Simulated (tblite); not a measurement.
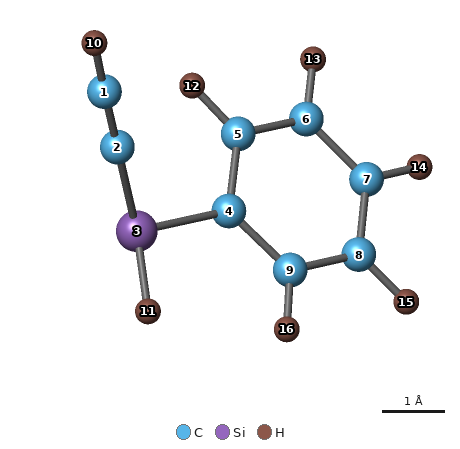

This is the input geometry for a relaxation of C8H7Si (multiplicity 2). The picture is a ball-and-stick view, seen from a free direction.

Computed with tblite, GFN2-xTB geometry optimisation, gas phase.

```xyz
16

C     3.9911   -0.6630    0.6604
C     3.1081   -0.4296   -0.1454
Si    1.7633   -0.0833   -1.3698
C     0.0656    0.0107   -0.5728
C    -0.3675   -1.0092    0.3203
C    -1.6341   -0.9450    0.9054
C    -2.4768    0.1294    0.6337
C    -2.0585    1.1415   -0.2228
C    -0.7978    1.0747   -0.8230
H     4.7486   -0.8567    1.3761
H     2.0247    1.1829   -2.1082
H     0.2715   -1.8581    0.5527
H    -1.9531   -1.7300    1.5965
H    -3.4540    0.1739    1.1001
H    -2.7278    1.9836   -0.4342
H    -0.5110    1.8872   -1.4805
```

### Predict the outcome.

The atom that moves furthest after the best rigid fit is H10 (1.13 Å). Largest moves by element: H 1.13 Å, Si 0.90 Å, C 0.60 Å. Among the contacts that change: Si3–H11 1.489 → 1.449 Å, Si3–C4 1.878 → 1.840 Å, C2–Si3 1.851 → 1.815 Å, C4–C5 1.423 → 1.404 Å. Bond angles that change, for instance: C4–Si3–H11 109.1° → 121.9°, C2–Si3–H11 111.1° → 118.6°, C2–Si3–C4 112.7° → 118.7°. The energy falls by 17.0 kJ/mol in 90 geometry steps.

History of the run:

| step | E − E(0), kJ/mol |
| --- | --- |
| 0 | 0.00 |
| 1 | -2.44 |
| 2 | -5.02 |
| 3 | -7.16 |
| 4 | -8.33 |
| 5 | -8.88 |
| 6 | -9.14 |
| 7 | -9.51 |
| 8 | -9.84 |
| 9 | -10.07 |
| 10 | -10.19 |
| 14 | -10.74 |
| 18 | -11.20 |
| 23 | -11.81 |
| 27 | -12.11 |
| 31 | -12.47 |
| 35 | -12.93 |
| 39 | -13.48 |
| 44 | -13.97 |
| 48 | -14.44 |
| 52 | -15.24 |
| 56 | -16.04 |
| 61 | -16.37 |
| 65 | -16.53 |
| 69 | -16.67 |
| 73 | -16.82 |
| 77 | -16.95 |
| 82 | -17.00 |
| 86 | -17.03 |
| 90 | -17.04 |

Final geometry:

```xyz
16

C     3.9811   -1.1900    0.3646
C     3.1346   -0.4799   -0.1261
Si    1.8571    0.6118   -0.8113
C     0.1067    0.3449   -0.3108
C    -0.2297   -0.6043    0.6672
C    -1.5386   -0.7884    1.0542
C    -2.5533   -0.0325    0.4817
C    -2.2393    0.9133   -0.4844
C    -0.9313    1.1018   -0.8755
H     4.7164   -1.8158    0.7805
H     2.2160    1.5023   -1.8971
H     0.5555   -1.1970    1.1155
H    -1.7781   -1.5249    1.8084
H    -3.5790   -0.1796    0.7854
H    -3.0250    1.5051   -0.9332
H    -0.7008    1.8421   -1.6307
```

After the run, drawn alike:

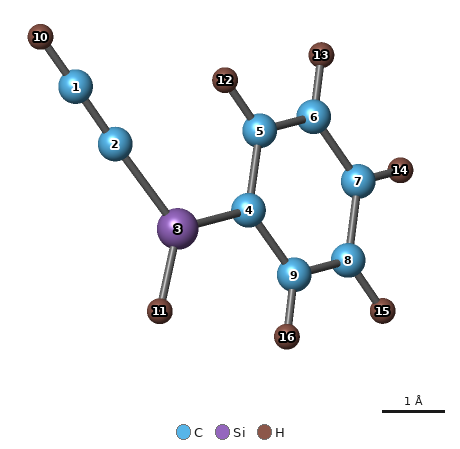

Timing: the GFN2-xTB geometry optimisation behind this (16 atoms in its input) took 0.72 s of wall time on one thread of Arm Neoverse V1, with a peak memory of 0.18 GiB. The host was shared, so the time is rough.
